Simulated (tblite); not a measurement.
SnH3 (charge +1): polarizability calculation

SnH3, charge +1, computed with GFN1-xTB, R-SCC (tblite 0.8.0).

The geometry is that of the parent species in another charge or spin state. The geometry comes from this level: PBE0-D4/def2-TZVP.

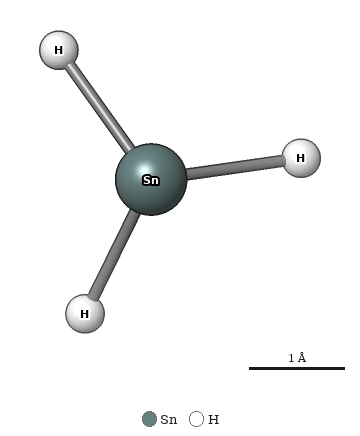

Figure 1. The input geometry (ball-and-stick view, seen on its broad side). Sticks mark near contacts. Bond lengths as drawn: H–Sn 1.71 Å.

Input (job.py)
```python
"""GFN1-xTB finite-field polarizability"""
import json
import numpy as np
from tblite.interface import Calculator
from tblite.library import ffi

symbols = ["Sn", "H", "H", "H"]
numbers = np.array([50, 1, 1, 1])
positions = np.array([  # bohr
    [0.529501, -0.399866, -0.513439],
    [1.994039, 0.020787, 2.346473],
    [-2.125942, -2.215137, -0.120942],
    [-0.292719, 2.480266, -1.750453],
])

def dipole(field):
    calc = Calculator("GFN1-xTB", numbers, positions, charge=1, uhf=0)
    calc.set("verbosity", 0)
    calc.set("max-iter", 50)
    calc.set("accuracy", 0.01)
    calc.add("electric-field", ffi.new("double[3]", list(field)))
    return calc.singlepoint()

F = 0.001  # field step, atomic units
res = dipole([0.0, 0.0, 0.0])
alpha = np.array([(dipole(F * v).get('dipole') - dipole(-F * v).get('dipole')) / (2 * F) for v in np.eye(3)])
print(f"E = {res.get('energy'):.8f} Eh")
print("polarizability tensor (bohr^3)")
for row in alpha:
    print("".join(f"{v:12.4f}" for v in row))
w = np.linalg.eigvalsh((alpha + alpha.T) / 2)
print("principal values", np.round(w, 3), " isotropic %.3f" % w.mean())
out = {k: np.asarray(res.get(k)).tolist() for k in ("energy", "gradient", "charges", "dipole", "orbital-energies", "orbital-occupations")}
out.update(symbols=symbols, positions=(positions * 0.529177210903).tolist(), alpha=alpha.tolist())
json.dump(out, open("results.json", "w"))
```

Machine: 1 thread of Arm Neoverse V1, 24 GiB of memory available, shared host.

Launched with:
```bash
python job.py
```

Log
```
E = -3.54816433 Eh
polarizability tensor (bohr^3)
     47.6681      7.0344      9.5449
      7.0342     52.0130     -7.0437
      9.5450     -7.0436     47.6478
principal values [32.922 57.202 57.205]  isotropic 49.110
```

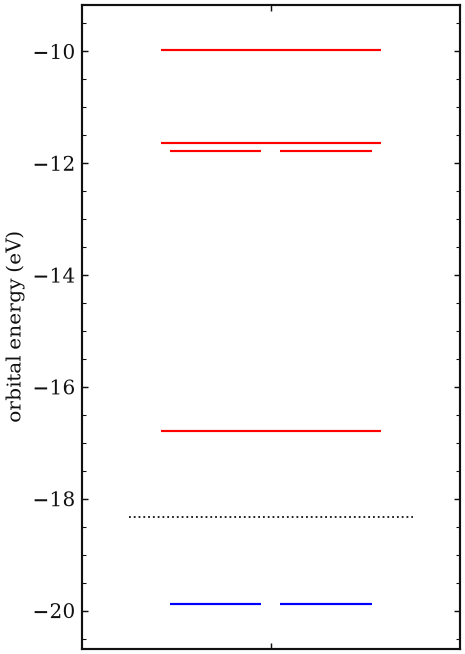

Figure 2. Orbital energies near the frontier; the dotted line parts filled from empty levels, and levels within 0.02 eV of each other stand side by side. Highest filled −19.88 eV, lowest empty −16.78 eV, 3.10 eV apart.

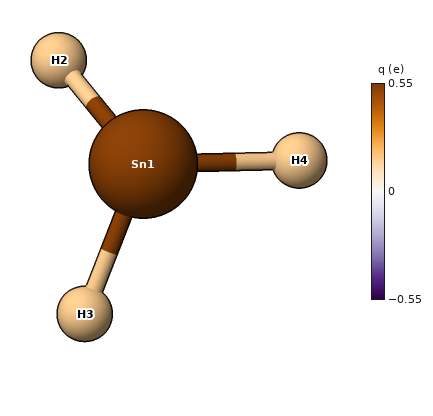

Figure 3. Mulliken charges, as the colour of each atom (ball-and-stick view, seen at a tilt; atoms are numbered from 1 in the order of the input). By element: Sn +0.52 and H +0.16 e.

Key numbers

```tsv
quantity	value
outcome	converged
total energy	−3.548164 hartree
basis functions	15
largest force	2.266 eV/Å
HOMO	−19.88 eV
LUMO	−16.78 eV
peak memory	0.068 GiB
```

Notes

Settings chosen away from the usual ones: max_iter.

Cost: the tblite run behind this (4 atoms in its input) took 0.16 s of wall time on one thread of Arm Neoverse V1. The machine was shared, so the time is rough.
